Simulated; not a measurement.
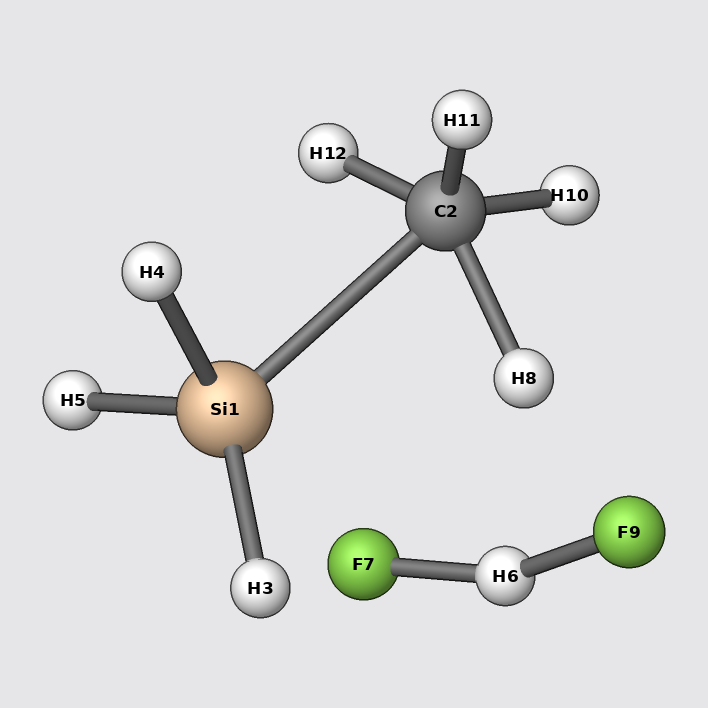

The questions are on Mulliken charges. Computed geometry: PBE0-D4/def2-TZVP saddle-point search. Properties computed with RKS PBE0-D4/def2-TZVP.

Which atom carries the highest charge (most positive or least negative)?

H6 (0.39 e).

And the lowest?

C2 (−0.59 e).

Give the Mulliken charges atom by atom.

```tsv
atom	value (e)
Si1	0.15
C2	−0.59
H3	0.02
H4	−0.06
H5	0.00
H6	0.39
F7	−0.39
H8	0.35
F9	−0.45
H10	0.20
H11	0.17
H12	0.21
```

Mulliken values depend strongly on the basis set and can even reverse the polarity of a bond.

The PBE0-D4/def2-TZVP vibrational analysis behind this (12 atoms in its input) took 1.9 min of wall time on 4 threads (processor not recorded). The program was a development build.
